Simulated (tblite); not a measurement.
C7H10SSi: geometry relaxation (part 1 of 3)

The run: geometry relaxation of C7H10SSi, SMILES CS[SiH2]c1ccccc1. Method and program: GFN2-xTB geometry optimisation, gas phase (tblite 0.8.0).

It belongs to a series of runs on one base structure; here: H on Si replaced by Ph.

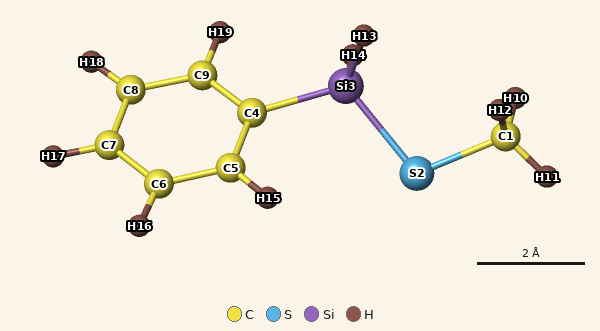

Figure 1. The starting structure (ball-and-stick view, seen at a tilt; atoms are numbered from 1 in the order of the input).

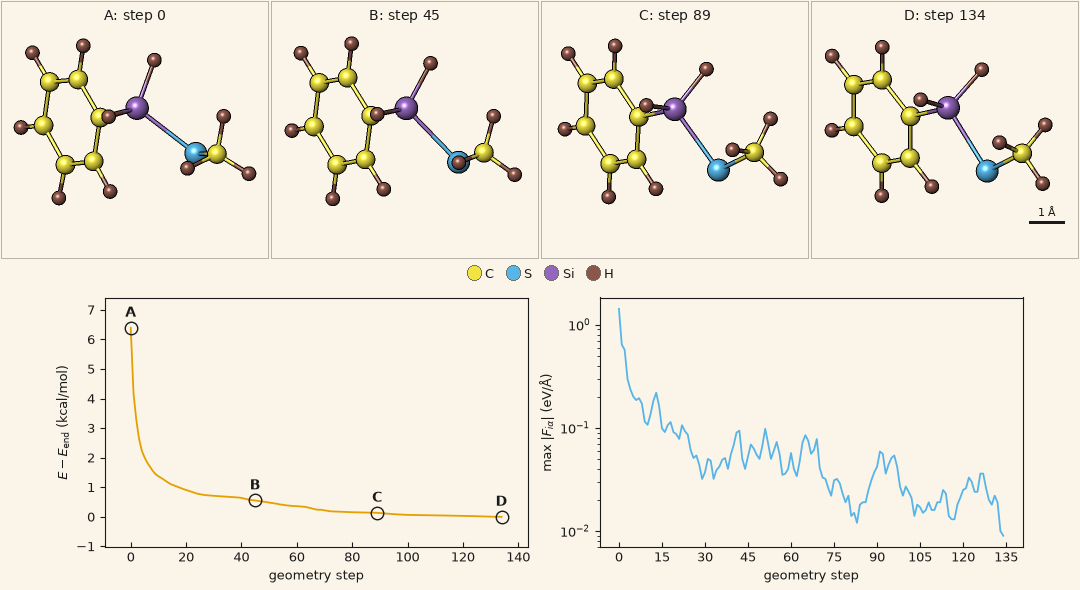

Figure 2. Frames of the relaxation (ball-and-stick view, seen at a tilt) above the curves, on which the letters mark them (steps are counted from 0).

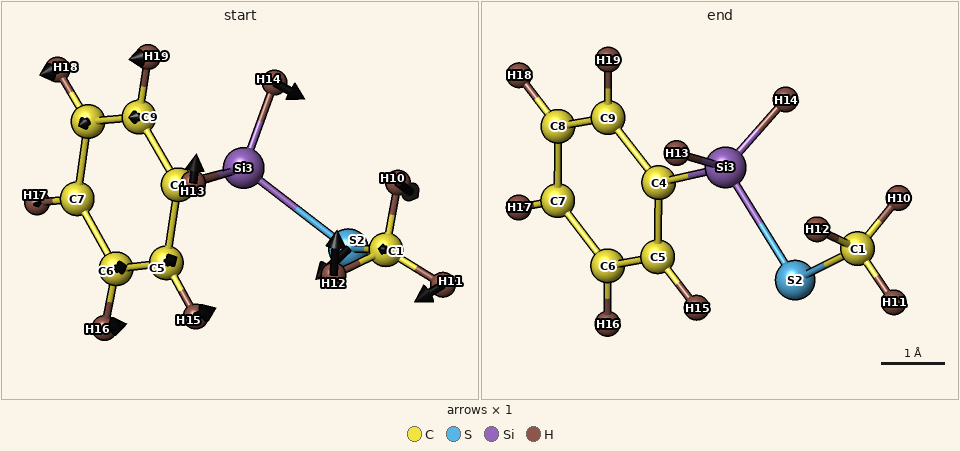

Figure 3. Before (left) and after (right) the relaxation, at one scale (ball-and-stick view, seen at a tilt). The black arrows give the displacements, at true length. Over 134 geometry steps the energy falls by 6.39 kcal/mol. The largest force component goes from 1.4 to 0.009 eV/Å. The largest move after the best rigid fit is that of S2, 0.78 Å. Largest moves by element: S 0.78 Å, H 0.76 Å, C 0.24 Å, Si 0.05 Å. Distances before and after: C1–H10 1.119 → 1.086 Å, C1–S2 1.849 → 1.816 Å, Si3–C4 1.848 → 1.874 Å, C4–C9 1.367 → 1.391 Å. Among the angles that change: C1–S2–Si3 106.9° → 99.0°, C4–Si3–H14 106.4° → 112.4°, S2–C1–H11 112.7° → 106.9°. (Atoms are counted from 1 in the order of the input.)

The input that produced these results follows, with the program's output.

Input
```
{"job": {"kind": "relax", "xc": "GFN2-xTB", "basis": "xTB"}, "charge": 0, "multiplicity": 1}
C      4.109300    -0.760400     0.218800
S      2.429300    -1.012200    -0.512300
Si     1.220000     0.606000     0.146700
C     -0.587300     0.256400    -0.014100
C     -1.125600    -1.009900     0.176600
C     -2.494200    -1.167400     0.031500
C     -3.313300    -0.084400    -0.275600
C     -2.776100     1.178000    -0.443800
C     -1.411400     1.306300    -0.307400
H      4.407200     0.258900    -0.134800
H      4.830800    -1.486800    -0.133800
H      3.949600    -0.798100     1.307400
H      1.532300     0.863500     1.567000
H      1.497500     1.752300    -0.717000
H     -0.515000    -1.842800     0.406500
H     -2.966800    -2.129800     0.172900
H     -4.385300    -0.186100    -0.379100
H     -3.434300     1.978100    -0.681600
H     -0.976500     2.287500    -0.435300
```

The first line tells a small driver script what to run in tblite; the rest is the geometry in Å.

Run as:
```bash
OMP_NUM_THREADS=1 python <driver script> task.json out
```

The program's output
```
step      E/eV     max force
  0    -681.66870    1.557
  1    -681.76486    0.680
  2    -681.80345    0.622
  3    -681.83146    0.330
  4    -681.84899    0.312
  5    -681.85884    0.231
  6    -681.86664    0.231
  7    -681.87269    0.221
  8    -681.87876    0.205
  9    -681.88337    0.146
 10    -681.88635    0.122
 11    -681.88880    0.149
 12    -681.89158    0.196
 13    -681.89445    0.241
 14    -681.89697    0.189
 15    -681.89885    0.110
 16    -681.90041    0.098
 17    -681.90198    0.123
 18    -681.90359    0.135
 19    -681.90513    0.110
 20    -681.90646    0.098
 21    -681.90768    0.083
 22    -681.90909    0.126
 23    -681.91060    0.116
 24    -681.91186    0.090
 25    -681.91278    0.065
 26    -681.91348    0.059
 27    -681.91403    0.069
 28    -681.91446    0.060
 29    -681.91476    0.047
 30    -681.91504    0.041
 31    -681.91540    0.065
 32    -681.91576    0.065
 33    -681.91603    0.035
 34    -681.91620    0.039
 35    -681.91636    0.046
 36    -681.91658    0.057
 37    -681.91685    0.060
 38    -681.91717    0.044
 39    -681.91758    0.057
 40    -681.91820    0.069
 41    -681.91914    0.115
 42    -681.92021    0.121
 43    -681.92099    0.069
 44    -681.92146    0.052
 45    -681.92185    0.068
 46    -681.92239    0.083
 47    -681.92302    0.075
 48    -681.92364    0.055
 49    -681.92423    0.052
 50    -681.92489    0.077
 51    -681.92550    0.106
 52    -681.92617    0.086
 53    -681.92688    0.057
 54    -681.92774    0.068
 55    -681.92819    0.085
 56    -681.92895    0.071
 57    -681.92940    0.040
 58    -681.92976    0.042
 59    -681.93000    0.046
 60    -681.93027    0.058
 61    -681.93055    0.040
 62    -681.93097    0.045
 63    -681.93130    0.055
 64    -681.93211    0.075
 65    -681.93306    0.087
 66    -681.93418    0.077
 67    -681.93507    0.063
 68    -681.93559    0.077
 69    -681.93553    0.094
 70    -681.93649    0.042
 71    -681.93691    0.036
 72    -681.93776    0.047
 73    -681.93794    0.039
 74    -681.93813    0.027
 75    -681.93830    0.032
 76    -681.93854    0.039
 77    -681.93872    0.043
 78    -681.93890    0.028
 79    -681.93902    0.021
 80    -681.93912    0.028
 81    -681.93920    0.018
 82    -681.93925    0.015
 83    -681.93929    0.013
 84    -681.93933    0.021
 85    -681.93938    0.025
 86    -681.93946    0.020
 87    -681.93957    0.029
 88    -681.93974    0.035
 89    -681.93999    0.047
 90    -681.94033    0.061
 91    -681.94071    0.066
 92    -681.94106    0.059
 93    -681.94135    0.046
 94    -681.94164    0.044
 95    -681.94197    0.053
 96    -681.94225    0.062
 97    -681.94248    0.046
 98    -681.94275    0.027
 99    -681.94292    0.025
100    -681.94301    0.031
101    -681.94312    0.033
102    -681.94321    0.024
103    -681.94329    0.018
104    -681.94335    0.021
105    -681.94340    0.018
106    -681.94345    0.016
107    -681.94350    0.016
108    -681.94356    0.020
109    -681.94363    0.022
110    -681.94370    0.021
111    -681.94376    0.022
112    -681.94383    0.020
113    -681.94391    0.025
114    -681.94400    0.024
115    -681.94407    0.017
116    -681.94411    0.016
117    -681.94414    0.014
118    -681.94418    0.023
119    -681.94424    0.030
120    -681.94434    0.033
121    -681.94444    0.029
122    -681.94454    0.033
123    -681.94464    0.030
124    -681.94483    0.032
125    -681.94497    0.030
126    -681.94516    0.038
127    -681.94530    0.037
128    -681.94544    0.028
129    -681.94557    0.027
130    -681.94567    0.021
131    -681.94572    0.028
132    -681.94577    0.020
133    -681.94582    0.012
134    -681.94587    0.010
```

Trajectory as extended XYZ (Å, eV, eV/Å), 25 of the 135 frames kept, from step=0 to step=134
```
19
Properties=species:S:1:pos:R:3:forces:R:3 step=0 energy=-681.66870
C     4.1093   -0.7604    0.2188   -0.6250   1.4250   0.0580
S     2.4293   -1.0122   -0.5123    0.4230  -0.8610  -0.2800
Si    1.2200    0.6060    0.1467    0.6560   0.5340   0.4680
C    -0.5873    0.2564   -0.0141    0.3030  -0.8900   0.1270
C    -1.1256   -1.0099    0.1766   -1.0290   0.5590  -0.3210
C    -2.4942   -1.1674    0.0315   -0.4030   0.0400   0.0530
C    -3.3133   -0.0844   -0.2756   -0.0470  -0.1510   0.0700
C    -2.7761    1.1780   -0.4438    0.1650  -0.9010   0.1520
C    -1.4114    1.3063   -0.3074   -0.3820   1.2740  -0.2740
H     4.4072    0.2589   -0.1348   -0.0230  -0.8480   0.5760
H     4.8308   -1.4868   -0.1338   -0.3720  -0.1300  -0.0050
H     3.9496   -0.7981    1.3074    0.4460   0.0720  -0.5140
H     1.5323    0.8635    1.5670    0.0760   0.0080  -0.2120
H     1.4975    1.7523   -0.7170    0.1790   0.0830   0.0670
H    -0.5150   -1.8428    0.4065    0.4770  -0.5310   0.1430
H    -2.9668   -2.1298    0.1729    0.1370  -0.0710  -0.0050
H    -4.3853   -0.1861   -0.3791    0.0540  -0.2890   0.0290
H    -3.4343    1.9781   -0.6816   -0.1050   0.6010  -0.1030
H    -0.9765    2.2875   -0.4353    0.0700   0.0750  -0.0280
19
Properties=species:S:1:pos:R:3:forces:R:3 step=6 energy=-681.86664
C     4.0613   -0.7196    0.2118    0.0760   0.0860   0.0750
S     2.4366   -1.0742   -0.5300   -0.0820   0.0860   0.0930
Si    1.2609    0.6036    0.1509   -0.0580   0.0420   0.0450
C    -0.5783    0.2527   -0.0203   -0.0020   0.0210  -0.0300
C    -1.1547   -1.0009    0.1617   -0.0280   0.0360  -0.0020
C    -2.5235   -1.1772    0.0394   -0.0220   0.0290  -0.0340
C    -3.3339   -0.0945   -0.2699   -0.0120  -0.0680   0.0080
C    -2.7756    1.1628   -0.4441    0.0030  -0.0710   0.0350
C    -1.4092    1.3318   -0.3139   -0.0470  -0.0320  -0.0150
H     4.4237    0.2584   -0.0935   -0.1060  -0.0140  -0.0190
H     4.7520   -1.4808   -0.1327   -0.0540  -0.0660  -0.1050
H     3.9935   -0.7762    1.2932   -0.0740   0.0570   0.0420
H     1.5654    0.8702    1.5680    0.1100  -0.0510  -0.1860
H     1.5413    1.7665   -0.7040    0.1710  -0.0980   0.1210
H    -0.5200   -1.8429    0.4003   -0.0180  -0.0060  -0.0390
H    -2.9626   -2.1597    0.1761    0.0780   0.1310  -0.0060
H    -4.4034   -0.2290   -0.3769    0.0920   0.0000   0.0170
H    -3.4120    2.0044   -0.6806    0.0410  -0.0040   0.0080
H    -0.9715    2.3140   -0.4429   -0.0660  -0.0760  -0.0090
19
Properties=species:S:1:pos:R:3:forces:R:3 step=11 energy=-681.88880
C     4.0512   -0.7090    0.2205   -0.0660   0.0050  -0.0100
S     2.4221   -1.0736   -0.5074   -0.0810  -0.0490   0.0110
Si    1.2556    0.6041    0.1514    0.0050  -0.0350  -0.0370
C    -0.5789    0.2556   -0.0280    0.0130  -0.0170   0.0180
C    -1.1563   -0.9960    0.1564    0.0630   0.0000  -0.0200
C    -2.5223   -1.1735    0.0360    0.0330  -0.0260   0.0050
C    -3.3396   -0.1001   -0.2685    0.0210   0.0310  -0.0050
C    -2.7805    1.1548   -0.4405   -0.0040   0.0310  -0.0230
C    -1.4162    1.3265   -0.3179    0.0150   0.0380  -0.0040
H     4.4049    0.2678   -0.0921   -0.0490  -0.0010  -0.0600
H     4.7105   -1.4851   -0.1522    0.0640   0.0240   0.0390
H     3.9891   -0.7552    1.3028   -0.0180  -0.0170   0.0120
H     1.6107    0.8617    1.5415    0.0630   0.0030   0.1350
H     1.6059    1.7550   -0.6745    0.0940   0.0700  -0.0410
H    -0.5277   -1.8421    0.3867    0.0570  -0.0450  -0.0050
H    -2.9493   -2.1539    0.1779   -0.0270  -0.0570   0.0050
H    -4.4036   -0.2440   -0.3729   -0.0560   0.0200   0.0030
H    -3.3983    2.0066   -0.6766   -0.1100   0.0190  -0.0070
H    -0.9872    2.3095   -0.4499   -0.0170   0.0050  -0.0160
19
Properties=species:S:1:pos:R:3:forces:R:3 step=17 energy=-681.90198
C     4.0248   -0.7074    0.2194   -0.0480  -0.0500  -0.0340
S     2.3852   -1.1004   -0.4850    0.1060  -0.0120   0.0620
Si    1.2654    0.6148    0.1589   -0.0150  -0.0130   0.0140
C    -0.5746    0.2632   -0.0303   -0.0120   0.0280  -0.0050
C    -1.1444   -0.9963    0.1465    0.0150   0.0210   0.0020
C    -2.5130   -1.1764    0.0318    0.0100   0.0110  -0.0040
C    -3.3369   -0.1036   -0.2672    0.0080   0.0110   0.0010
C    -2.7880    1.1559   -0.4448    0.0130  -0.0170   0.0110
C    -1.4221    1.3294   -0.3227    0.0200   0.0120  -0.0010
H     4.3599    0.2703   -0.1157   -0.0810  -0.0400   0.0020
H     4.7043   -1.4730   -0.1448   -0.0410   0.0340   0.0240
H     3.9744   -0.7444    1.3051   -0.0220   0.0270  -0.0750
H     1.6565    0.8520    1.5526   -0.0490   0.0010  -0.0100
H     1.6828    1.7584   -0.6600   -0.0220  -0.0450   0.0260
H    -0.5133   -1.8463    0.3705    0.0060   0.0660  -0.0210
H    -2.9435   -2.1576    0.1778    0.0380   0.0140  -0.0170
H    -4.4039   -0.2437   -0.3650    0.0100  -0.0290   0.0180
H    -3.4243    2.0013   -0.6743    0.0450  -0.0640   0.0070
H    -0.9991    2.3130   -0.4603    0.0170   0.0420   0.0010
19
Properties=species:S:1:pos:R:3:forces:R:3 step=22 energy=-681.90909
C     3.9993   -0.7131    0.2119    0.0350   0.0360   0.0390
S     2.3665   -1.1309   -0.4599   -0.1060  -0.0580  -0.0340
Si    1.2711    0.6081    0.1675    0.0230   0.0000   0.0220
C    -0.5688    0.2792   -0.0331    0.0040  -0.0020  -0.0100
C    -1.1343   -0.9819    0.1387    0.0140  -0.0200  -0.0020
C    -2.5002   -1.1755    0.0279    0.0070  -0.0060   0.0020
C    -3.3304   -0.1075   -0.2639    0.0170  -0.0070   0.0100
C    -2.7826    1.1512   -0.4434   -0.0290   0.0260  -0.0040
C    -1.4184    1.3416   -0.3264   -0.0160   0.0030   0.0090
H     4.3026    0.2672   -0.1370    0.0200   0.0350  -0.0430
H     4.6977   -1.4654   -0.1357   -0.0140  -0.0290  -0.0470
H     3.9560   -0.7283    1.2948   -0.0030   0.0120   0.0780
H     1.6614    0.8474    1.5623   -0.0610  -0.0080  -0.0130
H     1.7207    1.7439   -0.6436   -0.0240  -0.0370  -0.0020
H    -0.4959   -1.8256    0.3529    0.0520  -0.0200   0.0120
H    -2.9248   -2.1589    0.1704    0.0510  -0.0170  -0.0050
H    -4.3981   -0.2538   -0.3523    0.0400   0.0050   0.0020
H    -3.4304    1.9829   -0.6730    0.0020   0.0820  -0.0190
H    -1.0014    2.3286   -0.4657   -0.0130   0.0050   0.0050
19
Properties=species:S:1:pos:R:3:forces:R:3 step=28 energy=-681.91446
C     3.9794   -0.7126    0.2114   -0.0100   0.0040  -0.0110
S     2.3408   -1.1618   -0.4390   -0.0100   0.0390   0.0440
Si    1.2724    0.5985    0.1753   -0.0170  -0.0050  -0.0210
C    -0.5659    0.2904   -0.0373    0.0050  -0.0120   0.0050
C    -1.1186   -0.9757    0.1327    0.0040   0.0000  -0.0030
C    -2.4828   -1.1753    0.0254    0.0050   0.0060  -0.0050
C    -3.3179   -0.1084   -0.2595   -0.0100   0.0030  -0.0110
C    -2.7836    1.1564   -0.4423    0.0260  -0.0060   0.0040
C    -1.4197    1.3501   -0.3264    0.0210   0.0100   0.0000
H     4.2663    0.2656   -0.1613    0.0020  -0.0110   0.0000
H     4.6804   -1.4623   -0.1391   -0.0140  -0.0160   0.0040
H     3.9456   -0.7111    1.2970    0.0190   0.0090  -0.0210
H     1.6392    0.8414    1.5723   -0.0170  -0.0040   0.0370
H     1.7373    1.7218   -0.6377    0.0180   0.0120  -0.0360
H    -0.4688   -1.8125    0.3433    0.0080  -0.0120   0.0000
H    -2.8944   -2.1648    0.1628   -0.0070   0.0060  -0.0020
H    -4.3833   -0.2608   -0.3431   -0.0320  -0.0120  -0.0070
H    -3.4290    1.9914   -0.6762    0.0000  -0.0190   0.0160
H    -1.0072    2.3389   -0.4656    0.0090   0.0070   0.0070
19
Properties=species:S:1:pos:R:3:forces:R:3 step=34 energy=-681.91620
C     3.9714   -0.7117    0.2085    0.0060  -0.0090   0.0050
S     2.3242   -1.1651   -0.4146    0.0290  -0.0090   0.0120
Si    1.2717    0.6069    0.1792    0.0000  -0.0060   0.0030
C    -0.5625    0.2928   -0.0388   -0.0050   0.0060  -0.0020
C    -1.1121   -0.9750    0.1289   -0.0030   0.0080  -0.0050
C    -2.4763   -1.1750    0.0213    0.0020  -0.0120  -0.0020
C    -3.3146   -0.1099   -0.2617    0.0100  -0.0030   0.0010
C    -2.7800    1.1555   -0.4408   -0.0090   0.0040   0.0000
C    -1.4166    1.3524   -0.3254   -0.0110   0.0000   0.0030
H     4.2571    0.2628   -0.1744    0.0000  -0.0200  -0.0210
H     4.6647   -1.4689   -0.1412   -0.0040  -0.0020  -0.0080
H     3.9526   -0.6994    1.2938    0.0100   0.0070   0.0030
H     1.6192    0.8380    1.5841   -0.0010   0.0390   0.0060
H     1.7509    1.7143   -0.6493    0.0050   0.0040   0.0120
H    -0.4593   -1.8106    0.3385   -0.0180   0.0060  -0.0060
H    -2.8864   -2.1646    0.1587   -0.0120  -0.0140  -0.0040
H    -4.3810   -0.2654   -0.3435    0.0150   0.0050  -0.0070
H    -3.4275    1.9895   -0.6696   -0.0110   0.0040   0.0050
H    -1.0054    2.3427   -0.4612   -0.0030  -0.0100   0.0070
19
Properties=species:S:1:pos:R:3:forces:R:3 step=39 energy=-681.91758
C     3.9718   -0.7149    0.2085   -0.0010  -0.0020  -0.0200
S     2.3184   -1.1721   -0.3867   -0.0550  -0.0130   0.0060
Si    1.2721    0.6118    0.1856   -0.0080   0.0030   0.0160
C    -0.5621    0.2961   -0.0408   -0.0020  -0.0150   0.0060
C    -1.1102   -0.9730    0.1230    0.0000  -0.0220   0.0040
C    -2.4732   -1.1794    0.0157   -0.0100   0.0250  -0.0090
C    -3.3101   -0.1128   -0.2646   -0.0260   0.0090  -0.0050
C    -2.7805    1.1554   -0.4386   -0.0020   0.0010   0.0080
C    -1.4178    1.3555   -0.3227    0.0050  -0.0100   0.0040
H     4.2511    0.2511   -0.1985    0.0260   0.0070   0.0020
H     4.6534   -1.4796   -0.1466    0.0290  -0.0060   0.0330
H     3.9664   -0.6850    1.2940    0.0350   0.0020  -0.0200
H     1.6018    0.8597    1.5944    0.0050   0.0260  -0.0390
H     1.7660    1.7095   -0.6506   -0.0120  -0.0230   0.0320
H    -0.4582   -1.8084    0.3309    0.0270  -0.0150   0.0010
H    -2.8856   -2.1696    0.1523    0.0270   0.0270  -0.0140
H    -4.3753   -0.2678   -0.3490   -0.0270  -0.0050  -0.0050
H    -3.4331    1.9879   -0.6601    0.0060  -0.0030  -0.0020
H    -1.0046    2.3451   -0.4535   -0.0180   0.0150   0.0030
19
Properties=species:S:1:pos:R:3:forces:R:3 step=45 energy=-681.92185
C     3.9753   -0.7274    0.1967    0.0100   0.0100  -0.0040
S     2.2861   -1.1967   -0.2835    0.0260   0.0160   0.0420
Si    1.2645    0.6245    0.2121    0.0030  -0.0420  -0.0250
C    -0.5633    0.2998   -0.0426   -0.0030   0.0070   0.0230
C    -1.1040   -0.9747    0.1055   -0.0040   0.0210  -0.0030
C    -2.4664   -1.1823   -0.0080    0.0050  -0.0080  -0.0020
C    -3.3092   -0.1175   -0.2770   -0.0020  -0.0050   0.0020
C    -2.7853    1.1557   -0.4279   -0.0020  -0.0040  -0.0060
C    -1.4232    1.3598   -0.3092   -0.0120   0.0080   0.0100
H     4.2489    0.2103   -0.2765   -0.0140  -0.0070  -0.0100
H     4.6315   -1.5201   -0.1453    0.0080  -0.0120   0.0060
H     4.0341   -0.6366    1.2771   -0.0090   0.0050  -0.0090
H     1.5504    0.9515    1.6097    0.0410  -0.0090   0.0530
H     1.8031    1.6836   -0.6396   -0.0110   0.0170  -0.0470
H    -0.4464   -1.8087    0.3065   -0.0120   0.0100  -0.0080
H    -2.8726   -2.1746    0.1207   -0.0040  -0.0180  -0.0250
H    -4.3731   -0.2775   -0.3710   -0.0150  -0.0060   0.0130
H    -3.4454    1.9861   -0.6315    0.0150   0.0270  -0.0200
H    -1.0149    2.3542   -0.4238   -0.0210  -0.0110   0.0080
```

Run time: the GFN2-xTB geometry optimisation behind this (19 atoms in its input) took 2 s of wall time on one thread of Arm Neoverse N1, with a peak memory of 0.18 GiB. The host was shared with other jobs.
